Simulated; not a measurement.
Geometry relaxation of C₂H₆AlF (charge −1)

- system: C₂H₆AlF, charge −1, multiplicity 2
- method: r2SCAN/def2-SVP, UKS

The geometry comes from this level: PBE0-D4/def2-TZVP. Figures and captions count atoms from 1; the log counts them from 0 in places.

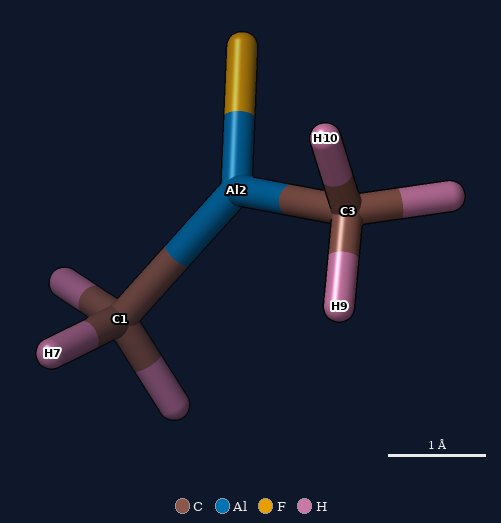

Fig. 1: The starting structure (stick view, seen at a tilt; atoms are numbered from 1 in the order of the input). Sticks mark near contacts. Bond lengths as drawn: Al–C 1.94 Å, Al–F 1.66 Å and C–H 1.09 to 1.10 Å.

Key numbers:

| quantity | value |
| --- | --- |
| outcome | converged |
| total energy | −421.842674 hartree |
| basis functions | 90 |
| largest force | 0.005 eV/Å |
| ⟨S²⟩ | 0.751 |
| SCF solution under orbital rotations | stable |
| hardware | 1 thread of Intel Xeon @ 2.90GHz (Ice Lake), 64 GiB of memory available, shared host |
| wall time | 1.7 min |
| peak memory | 0.22 GiB |

Input:
```yaml
crystal:
  periodic: [false, false, false]
  atoms:
    - symbol: C
      position_ang: [-0.566700, 1.412600, -0.858500]
    - symbol: Al
      position_ang: [-0.288600, -0.445300, -0.364300]
    - symbol: C
      position_ang: [0.794700, -1.093100, 1.112200]
    - symbol: F
      position_ang: [-1.047300, -1.600600, -1.281300]
    - symbol: H
      position_ang: [-1.184400, 1.517100, -1.752900]
    - symbol: H
      position_ang: [-1.054000, 1.963400, -0.046800]
    - symbol: H
      position_ang: [0.387100, 1.917300, -1.043800]
    - symbol: H
      position_ang: [0.189400, -1.676700, 1.813200]
    - symbol: H
      position_ang: [1.269800, -0.283800, 1.672000]
    - symbol: H
      position_ang: [1.583200, -1.762300, 0.753400]
basis:
  gaussian: {orbitals: def2-SVP}
total_charge: -1
magnetization: {spin_polarized: true, initial_magnetization: 1}
hamiltonian: {xc: {name: r2SCAN}}
relax: {}
```

Launch command:
```bash
dft run in.yaml --threads 1 --pin off --max-ram 3480MiB --events-out events.jsonl --progress --plain --runs-dir runs
```

The program's output:
```
The last accepted step is kept in runs//last_step.txt (removed where the run ends without a failure and the disk answers)
Functional definition: r2SCAN
  name "r2SCAN"
  parameter k0 = 0.174
  parameter k1 = 0.065
  parameter a1 = 4.9479
  exchange = r2scan_x(k0 = k0, k1 = k1, a1 = a1)
  correlation = r2scan_c
1005 factors; their error is unknown
mean field evaluation 1: about -11469.1668 eV, gradient 3.9e1 eV
mean field evaluation 2: about -11460.0667 eV, gradient 5.5e1 eV
mean field evaluation 4: about -11477.6586 eV, gradient 4.5e0 eV
mean field evaluation 8: about -11477.7311 eV, gradient 2.9e-1 eV
mean field evaluation 16: about -11477.6865 eV, gradient 6.2e-4 eV
mean field evaluation 32: about -11477.2884 eV, gradient 1.1e-1 eV
mean field -11477.68647316 eV, -421.7971980333 hartree, gradient 2.4e-5 eV, S^2 0.757184; 3 other end points of the search recorded, 0 dependent functions left out
the calculation of the forces begins
reference -11477.68648703 eV, -421.7971985430 hartree; 21, 20 occupied and 69, 70 virtual orbitals, 1005 factors
relax step   1: F+E_penalty+E_count = -11477.68647316 eV  Δ(F+E_penalty+E_count) = +0.000e0 eV  max|allowed force component| = 1.473e0 eV/Å  Δτ_max = 0.0000 Å  (76 SCF iters, accepted)
these checks for a lower state are left out or cut short: starts, cluster_reference, orbital_swaps, neighbouring_geometries, increment
1005 factors; their error is unknown
mean field -11477.86437064 eV, -421.8037356450 hartree, gradient 5.0e-5 eV, S^2 0.757820; 0 other end points of the search recorded, 0 dependent functions left out
[... from here on the field's lines of each further geometry are left out, up to the last ...]
relax step   2: F+E_penalty+E_count = -11477.86437064 eV  Δ(F+E_penalty+E_count) = -1.779e-1 eV  max|allowed force component| = 7.553e-1 eV/Å  Δτ_max = 0.0935 Å  (36 SCF iters, accepted)
relax step   3: F+E_penalty+E_count = -11478.28580641 eV  Δ(F+E_penalty+E_count) = -4.214e-1 eV  max|allowed force component| = 1.703e0 eV/Å  Δτ_max = 0.1944 Å  (43 SCF iters, accepted)
relax step   4: F+E_penalty+E_count = -11478.64806354 eV  Δ(F+E_penalty+E_count) = -3.623e-1 eV  max|allowed force component| = 6.569e-1 eV/Å  Δτ_max = 0.1949 Å  (35 SCF iters, accepted)
relax step   5: F+E_penalty+E_count = -11478.81112809 eV  Δ(F+E_penalty+E_count) = -1.631e-1 eV  max|allowed force component| = 4.007e-1 eV/Å  Δτ_max = 0.1950 Å  (34 SCF iters, accepted)
relax step   6: F+E_penalty+E_count = -11478.86109126 eV  Δ(F+E_penalty+E_count) = -4.996e-2 eV  max|allowed force component| = 2.832e-1 eV/Å  Δτ_max = 0.1614 Å  (31 SCF iters, accepted)
relax step   7: F+E_penalty+E_count = -11478.88433773 eV  Δ(F+E_penalty+E_count) = -2.325e-2 eV  max|allowed force component| = 3.740e-1 eV/Å  Δτ_max = 0.1795 Å  (31 SCF iters, accepted)
relax step   8: F+E_penalty+E_count = -11478.91478822 eV  Δ(F+E_penalty+E_count) = -3.045e-2 eV  max|allowed force component| = 6.960e-2 eV/Å  Δτ_max = 0.1999 Å  (30 SCF iters, accepted)
relax step   9: F+E_penalty+E_count = -11478.91751210 eV  Δ(F+E_penalty+E_count) = -2.724e-3 eV  max|allowed force component| = 9.395e-2 eV/Å  Δτ_max = 0.0531 Å  (32 SCF iters, accepted)
relax step  10: F+E_penalty+E_count = -11478.91435192 eV  Δ(F+E_penalty+E_count) = +3.160e-3 eV  max|allowed force component| = 3.876e-1 eV/Å  Δτ_max = 0.1932 Å  (31 SCF iters, rejected (line search))
relax step  11: F+E_penalty+E_count = -11478.91787625 eV  Δ(F+E_penalty+E_count) = -3.641e-4 eV  max|allowed force component| = 1.843e-1 eV/Å  Δτ_max = 0.0965 Å  (32 SCF iters, accepted)
relax step  12: F+E_penalty+E_count = -11478.92242338 eV  Δ(F+E_penalty+E_count) = -4.547e-3 eV  max|allowed force component| = 1.089e-1 eV/Å  Δτ_max = 0.0544 Å  (32 SCF iters, accepted)
relax step  13: F+E_penalty+E_count = -11478.92351682 eV  Δ(F+E_penalty+E_count) = -1.093e-3 eV  max|allowed force component| = 3.864e-2 eV/Å  Δτ_max = 0.0336 Å  (32 SCF iters, accepted)
relax step  14: F+E_penalty+E_count = -11478.92379364 eV  Δ(F+E_penalty+E_count) = -2.768e-4 eV  max|allowed force component| = 1.583e-2 eV/Å  Δτ_max = 0.0144 Å  (33 SCF iters, accepted)
relax step  15: F+E_penalty+E_count = -11478.92388569 eV  Δ(F+E_penalty+E_count) = -9.205e-5 eV  max|allowed force component| = 8.556e-3 eV/Å  Δτ_max = 0.0142 Å  (33 SCF iters, accepted)
the calculation of the forces begins
reference -11478.92394557 eV, -421.8426743055 hartree; 21, 20 occupied and 69, 70 virtual orbitals, 1005 factors
relax step  16: F+E_penalty+E_count = -11478.92392980 eV  Δ(F+E_penalty+E_count) = -4.411e-5 eV  max|allowed force component| = 4.960e-3 eV/Å  Δτ_max = 0.0159 Å  (32 SCF iters, accepted)
```

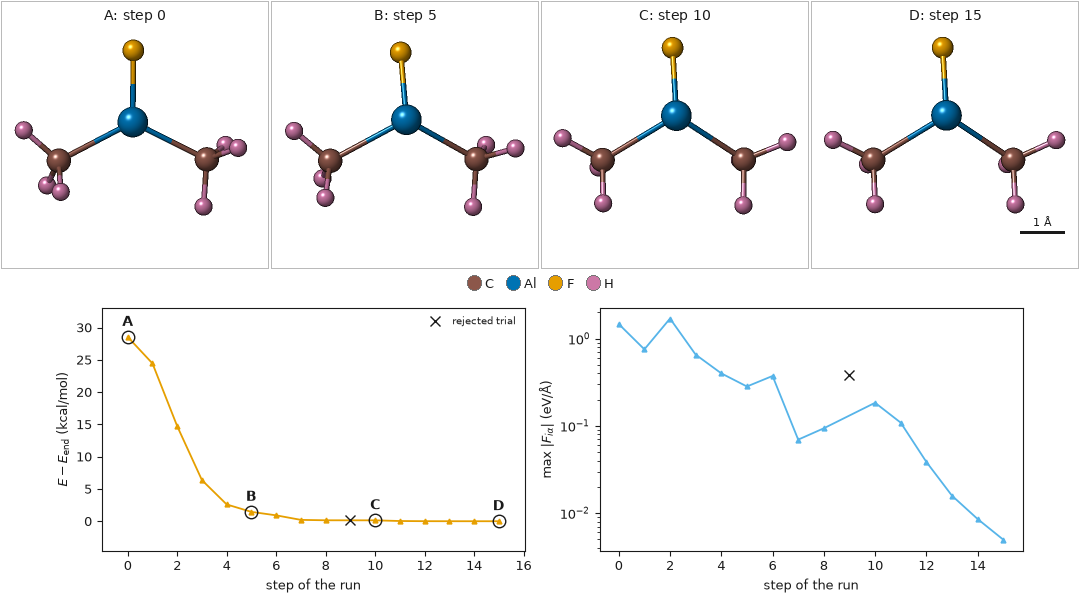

Fig. 2: Frames of the relaxation (ball-and-stick view, seen at a tilt) above the curves, on which the letters mark them (the first geometry is step 0 here and step 1 in the log).

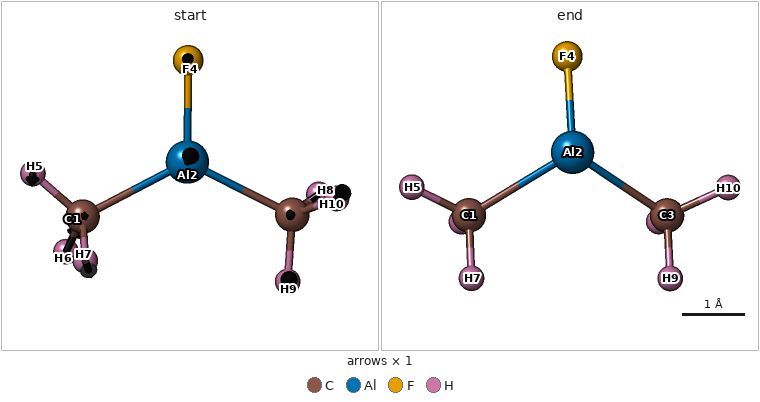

Fig. 3: Before (left) and after (right) the relaxation, at one scale (ball-and-stick view, seen at a tilt). The black arrows give the displacements, at true length. Over 15 geometry steps the energy falls by 28.5 kcal/mol. Largest force component: 1.5 eV/Å at the start, 0.005 eV/Å at the end. The line search rejected the trial step at point 9 (counted from 0) and went back. H8 moves most after the best rigid fit: 0.79 Å. By element the largest moves are H 0.79 Å, Al 0.65 Å, F 0.19 Å, C 0.15 Å. Among the contacts that change: Al2–C3 1.942 → 2.026 Å, Al2–F4 1.659 → 1.731 Å, C1–H6 1.095 → 1.111 Å, C1–H5 1.092 → 1.107 Å. Among the angles that change: C1–Al2–C3 126.3° → 106.9°, C1–Al2–F4 117.4° → 108.9°, C3–Al2–F4 116.3° → 108.9°. (Atoms are counted from 1 in the order of the input.)

```
1005 factors; their error is unknown
mean field -11478.92392980 eV, -421.8426737260 hartree, gradient 2.4e-5 eV, S^2 0.751349; 1 other end points of the search recorded, 0 dependent functions left out
the calculation of the forces begins
reference -11478.92394557 eV, -421.8426743055 hartree; 21, 20 occupied and 69, 70 virtual orbitals, 1005 factors
Total energy: -11478.92394557 eV, -421.8426743055 hartree
Atom 0 at    -0.563874     1.313921    -0.795425 Å, force    -0.000399     0.001240     0.000543 eV/Å
Atom 1 at     0.123043    -0.591073    -0.851668 Å, force    -0.000938     0.000001     0.001677 eV/Å
Atom 2 at     0.850921    -1.008883     0.992164 Å, force     0.004960     0.001247     0.000811 eV/Å
Atom 3 at    -1.201285    -1.654984    -1.186774 Å, force    -0.001499    -0.001280    -0.000354 eV/Å
Atom 4 at    -1.004414     1.674781    -1.744198 Å, force     0.001420    -0.000051     0.001607 eV/Å
Atom 5 at    -1.348841     1.424132    -0.016534 Å, force     0.001685    -0.001275    -0.001870 eV/Å
Atom 6 at     0.246602     2.021034    -0.530325 Å, force    -0.001522     0.000125    -0.000473 eV/Å
Atom 7 at     0.058151    -0.891625     1.762059 Å, force     0.001574    -0.000733    -0.002446 eV/Å
Atom 8 at     1.663991    -0.307749     1.265541 Å, force    -0.002961    -0.002832     0.000679 eV/Å
Atom 9 at     1.258905    -2.030955     1.108359 Å, force    -0.002319     0.003559    -0.000173 eV/Å
Dipole moment:    -0.129710     0.165447     0.317583 e Å
```

Trajectory as extended XYZ (Å, eV, eV/Å), 10 of the 16 frames kept, from step=1 to step=16:
```
10
Properties=species:S:1:pos:R:3:forces:R:3 step=1 energy=-11477.68647
C    -0.5667    1.4126   -0.8585    0.1118   0.5882   0.2266
Al   -0.2886   -0.4453   -0.3643    0.4164   0.6821   0.3719
C     0.7947   -1.0931    1.1122    0.1478  -0.4110   0.2534
F    -1.0473   -1.6006   -1.2813   -0.9413  -1.4735  -1.1077
H    -1.1844    1.5171   -1.7529   -0.2232   0.0469  -0.3396
H    -1.0540    1.9634   -0.0468   -0.2243   0.3584   0.1133
H     0.3871    1.9173   -1.0438    0.2198   0.3174  -0.1782
H     0.1894   -1.6767    1.8132   -0.0739  -0.1867   0.3896
H     1.2698   -0.2838    1.6720    0.1961   0.2876   0.2339
H     1.5832   -1.7623    0.7534    0.3709  -0.2093   0.0367
10
Properties=species:S:1:pos:R:3:forces:R:3 step=3 energy=-11478.28581
C    -0.5646    1.5005   -0.8606   -0.5491   0.0783   0.3546
Al   -0.1497   -0.4906   -0.5161    1.7029  -0.4292  -1.5694
C     0.8294   -1.2028    1.1435   -0.3793   0.0985   0.4704
F    -1.2041   -1.6544   -1.3054   -0.1835   0.6002   0.7862
H    -1.2053    1.5305   -1.7722    0.1150  -0.0471   0.1159
H    -1.1321    2.0856   -0.0941   -0.0050  -0.0162  -0.0244
H     0.3223    2.1357   -1.1115   -0.2020  -0.5684   0.1926
H     0.2216   -1.7355    1.9159    0.0263   0.0417  -0.0289
H     1.2774   -0.3337    1.6793   -0.0346  -0.0896  -0.0952
H     1.6883   -1.8866    0.9243   -0.4907   0.3319  -0.2019
10
Properties=species:S:1:pos:R:3:forces:R:3 step=4 energy=-11478.64806
C    -0.5841    1.4872   -0.8438    0.0225  -0.0690  -0.0075
Al    0.0026   -0.5067   -0.6368   -0.0898  -0.3842  -0.3639
C     0.8080   -1.1936    1.1498    0.0389   0.1100  -0.0068
F    -1.2412   -1.6160   -1.2406    0.4261   0.6569   0.4819
H    -1.2054    1.5253   -1.7666    0.0413  -0.0451   0.0792
H    -1.1481    2.0873   -0.0879    0.0554  -0.3223   0.0447
H     0.3075    2.1092   -1.0939   -0.1174  -0.2335   0.1099
H     0.2112   -1.7359    1.9223   -0.1291   0.1535  -0.2540
H     1.2723   -0.3341    1.6818   -0.0238  -0.0187  -0.0420
H     1.6605   -1.8740    0.9187   -0.2241   0.1524  -0.0415
10
Properties=species:S:1:pos:R:3:forces:R:3 step=6 energy=-11478.86109
C    -0.5390    1.3913   -0.8520    0.0626   0.2721   0.2832
Al    0.1017   -0.5212   -0.7322   -0.2512  -0.2260  -0.1925
C     0.8241   -1.0897    1.0672   -0.0074  -0.1912   0.1834
F    -1.2704   -1.5380   -1.0663    0.1235   0.0616   0.0144
H    -1.1493    1.5220   -1.7653   -0.0517   0.0249  -0.0017
H    -1.1543    1.7569    0.0110    0.1385  -0.1601  -0.2384
H     0.3137    2.0970   -0.9506   -0.1032  -0.0447   0.0409
H     0.0438   -1.5214    1.7442    0.1781   0.1646  -0.2008
H     1.3213   -0.2674    1.6175    0.0079   0.0259   0.0155
H     1.5915   -1.8809    0.9297   -0.0971   0.0728   0.0960
10
Properties=species:S:1:pos:R:3:forces:R:3 step=8 energy=-11478.91479
C    -0.5430    1.3433   -0.8191   -0.0110   0.0047  -0.0405
Al    0.1174   -0.5721   -0.8198   -0.0433  -0.0319   0.0171
C     0.8434   -1.0409    1.0164    0.0696   0.0404   0.0008
F    -1.2439   -1.5990   -1.1245    0.0162  -0.0169  -0.0197
H    -1.0681    1.6128   -1.7573    0.0359   0.0024   0.0353
H    -1.2609    1.5313    0.0075    0.0067  -0.0119   0.0204
H     0.2847    2.0684   -0.6975   -0.0061   0.0136   0.0119
H     0.0171   -1.1531    1.7507    0.0102   0.0411  -0.0010
H     1.5224   -0.2529    1.4061   -0.0635  -0.0573  -0.0303
H     1.4140   -1.9894    1.0407   -0.0147   0.0158   0.0060
10
Properties=species:S:1:pos:R:3:forces:R:3 step=9 energy=-11478.91751
C    -0.5401    1.3287   -0.8084   -0.0432   0.0939  -0.0541
Al    0.1173   -0.5820   -0.8328   -0.0419  -0.0280   0.0165
C     0.8398   -1.0265    1.0038    0.0892  -0.0204   0.0577
F    -1.2398   -1.6143   -1.1384    0.0181  -0.0122  -0.0205
H    -1.0527    1.6205   -1.7457    0.0062   0.0088   0.0045
H    -1.2677    1.5048    0.0128    0.0110  -0.0319   0.0140
H     0.2830    2.0552   -0.6633    0.0133  -0.0103   0.0157
H     0.0181   -1.1001    1.7471   -0.0260   0.0375   0.0005
H     1.5397   -0.2505    1.3762   -0.0362  -0.0118  -0.0381
H     1.3857   -1.9873    1.0520    0.0095  -0.0258   0.0040
10
Properties=species:S:1:pos:R:3:forces:R:3 step=11 energy=-11478.91788
C    -0.5543    1.3322   -0.8084    0.0409  -0.1063   0.1492
Al    0.1067   -0.5842   -0.8304    0.1843  -0.0364  -0.1484
C     0.8501   -1.0295    1.0027   -0.1675   0.1074  -0.0158
F    -1.2123   -1.6469   -1.1792   -0.0605   0.0044   0.0349
H    -1.0464    1.6560   -1.7421   -0.0340   0.0107  -0.0503
H    -1.2885    1.4700    0.0133   -0.0399   0.0536  -0.0007
H     0.2743    2.0413   -0.6169   -0.0030  -0.0051   0.0011
H     0.0279   -1.0041    1.7505    0.0322  -0.0033   0.0385
H     1.5900   -0.2691    1.3176    0.0327   0.0032   0.0175
H     1.3358   -2.0171    1.0961    0.0148  -0.0281  -0.0261
10
Properties=species:S:1:pos:R:3:forces:R:3 step=13 energy=-11478.92352
C    -0.5561    1.3123   -0.7943    0.0059  -0.0047   0.0011
Al    0.1203   -0.5964   -0.8551   -0.0173  -0.0143  -0.0053
C     0.8458   -1.0087    0.9905   -0.0183  -0.0027   0.0150
F    -1.2095   -1.6561   -1.1876    0.0175   0.0147   0.0038
H    -1.0168    1.6711   -1.7344    0.0008   0.0014   0.0159
H    -1.3205    1.4267    0.0046    0.0031   0.0080  -0.0175
H     0.2654    2.0150   -0.5508   -0.0147  -0.0033  -0.0027
H     0.0384   -0.9180    1.7505    0.0386  -0.0064  -0.0204
H     1.6311   -0.2790    1.2720   -0.0063  -0.0241   0.0058
H     1.2851   -2.0182    1.1078   -0.0094   0.0314   0.0043
10
Properties=species:S:1:pos:R:3:forces:R:3 step=14 energy=-11478.92379
C    -0.5582    1.3125   -0.7952   -0.0052   0.0139  -0.0013
Al    0.1201   -0.5951   -0.8533    0.0158   0.0088  -0.0025
C     0.8473   -1.0095    0.9909    0.0053   0.0013   0.0104
F    -1.2077   -1.6541   -1.1872   -0.0116  -0.0091  -0.0009
H    -1.0127    1.6720   -1.7381    0.0017  -0.0039   0.0038
H    -1.3301    1.4282   -0.0041    0.0001  -0.0006  -0.0040
H     0.2581    2.0188   -0.5457   -0.0025  -0.0063   0.0001
H     0.0467   -0.9133    1.7557    0.0003   0.0012   0.0002
H     1.6411   -0.2894    1.2722   -0.0024  -0.0061  -0.0024
H     1.2786   -2.0216    1.1080   -0.0017   0.0007  -0.0034
10
Properties=species:S:1:pos:R:3:forces:R:3 step=16 energy=-11478.92393
C    -0.5639    1.3139   -0.7954   -0.0004   0.0012   0.0005
Al    0.1230   -0.5911   -0.8517   -0.0009   0.0000   0.0017
C     0.8509   -1.0089    0.9922    0.0050   0.0012   0.0008
F    -1.2013   -1.6550   -1.1868   -0.0015  -0.0013  -0.0004
H    -1.0044    1.6748   -1.7442    0.0014  -0.0001   0.0016
H    -1.3488    1.4241   -0.0165    0.0017  -0.0013  -0.0019
H     0.2466    2.0210   -0.5303   -0.0015   0.0001  -0.0005
H     0.0582   -0.8916    1.7621    0.0016  -0.0007  -0.0024
H     1.6640   -0.3077    1.2655   -0.0030  -0.0028   0.0007
H     1.2589   -2.0310    1.1084   -0.0023   0.0036  -0.0002
```
